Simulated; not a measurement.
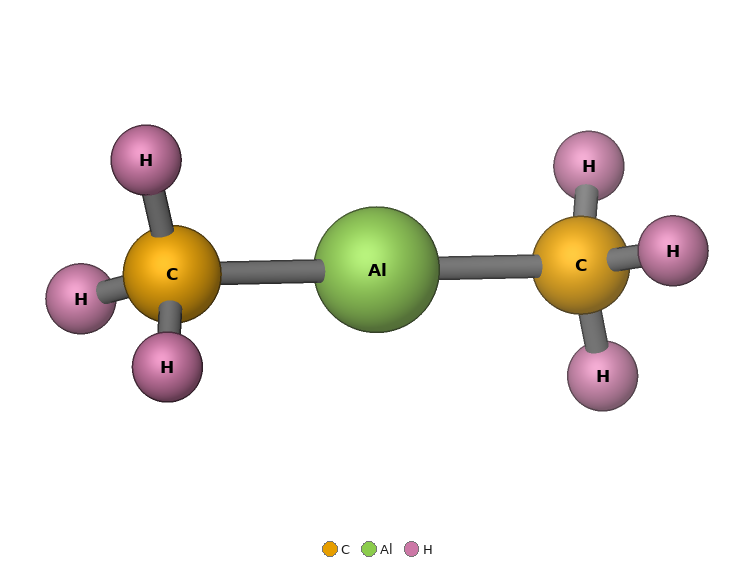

The species has charge +1 and is a spin singlet. The computed structure is the end point of a PBE0-D4/def2-TZVP optimisation. No frequency run is at hand to confirm it as a minimum. Method: RKS PBE0-D4/def2-TZVPP.

> What is the HOMO energy (Kohn–Sham orbital)?

−14.07 eV.

> What is the LUMO energy (Kohn–Sham orbital)?

−6.43 eV.

> Give the dispersion correction at this level.

−8.4 kJ/mol.

The PBE0-D4/def2-TZVPP run behind this (9 atoms in its input) needed 0.85 s (wall time) on 2 threads of AMD EPYC 9R45. The host was shared, so the time is rough. The program was a development build.
